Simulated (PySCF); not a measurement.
## Electronic structure of C2H8N2Si2 (SMILES N#C[SiH2]C[SiH2]N) in real space

Input

```
{"job": {"kind": "nmr", "xc": "PBE0", "basis": "pcSseg-1"}, "charge": 0, "multiplicity": 1}
N     -1.402983     2.656510     0.584187
C     -1.497070     1.514279     0.594044
Si    -1.602834    -0.353786     0.636854
C     -0.410552    -1.039771    -0.662719
Si     1.240023    -0.109683    -0.902138
N      1.798730     0.327217     0.668248
H     -3.008640    -0.675271     0.362829
H     -1.227751    -0.716294     2.007341
H     -0.914335    -1.073025    -1.629379
H     -0.195660    -2.076483    -0.403750
H      1.008100     0.998952    -1.840589
H      2.267640    -1.006537    -1.435807
H      1.198399     0.893970     1.247663
H      2.746256     0.659448     0.751048
```

Run with:

```sh
OMP_NUM_THREADS=1 python probes_run.py task.json out
```

Geometry: GFN2-xTB.

The calculation used PySCF 2.14.0, PBE0/pcSseg-1, SCF density, gas phase, non-relativistic.

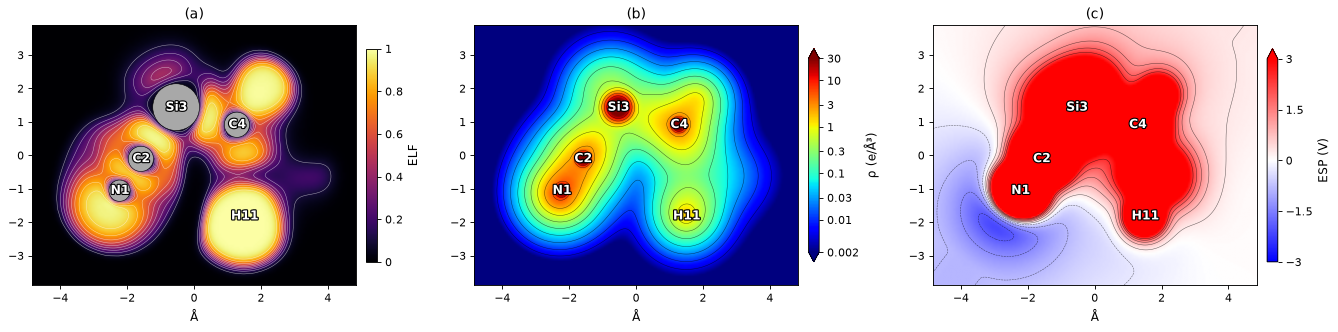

Figure 1. (a) ELF; (b) electron density; (c) electrostatic potential on the plane of atoms C2, Si3 and C4. Grey discs cover the atomic cores in the ELF map.

Question: What do the fields say about this system?

Answer: The section cuts through N, C, Si and H sites.
C–N (1.15 Å): ρ is about 3.6 e/Å³ halfway; the ELF peaks at about 0.90 between the atoms: a multiple bond.
C–Si (1.87 Å): ρ is about 0.88 e/Å³ halfway; the ELF peaks at about 1 between the atoms: localised, covalent bonding.
The ELF also peaks beside N1, away from the bonds: lone-pair regions.
In this plane, outside the dense part of the molecule, the potential is most negative (−2.1 V) near N1.

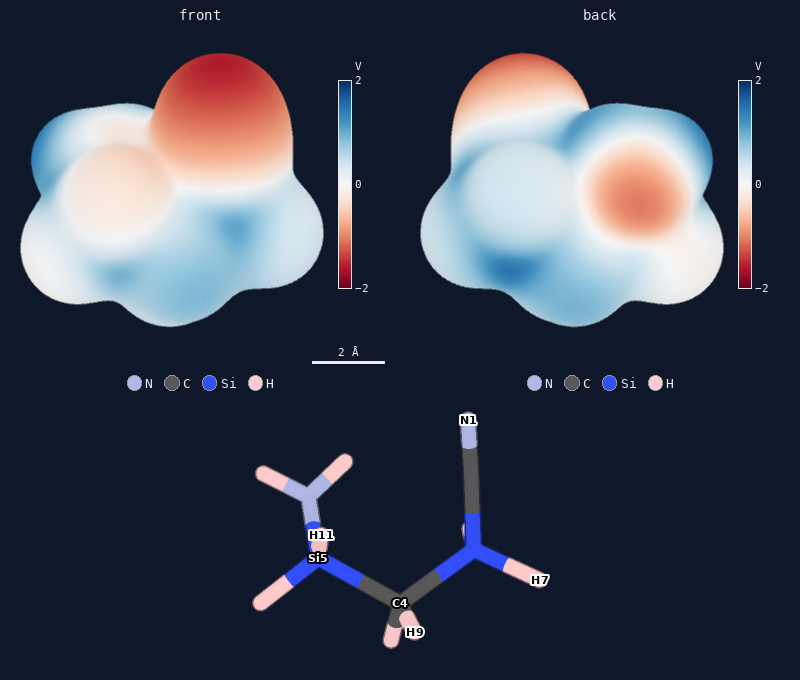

Figure 2. The molecular electrostatic potential painted on the density surface at 0.001 e/bohr³, seen from the front and from behind; red is negative and blue positive. The bare structure is drawn below in the same view.

Question: Where is the surface potential most negative and most positive?

Answer: The most negative region (about −1.5 V) lies over N1, the most positive (about +1.4 V) over Si3 and H14. N1 is a likely acceptor of a hydrogen bond.

Time and hardware: the PBE0/pcSseg-1 NMR shielding run behind this (14 atoms in its input) needed 46 s on one thread of Arm Neoverse N1, with a peak memory of 0.72 GiB. The host was shared, so the time is rough.
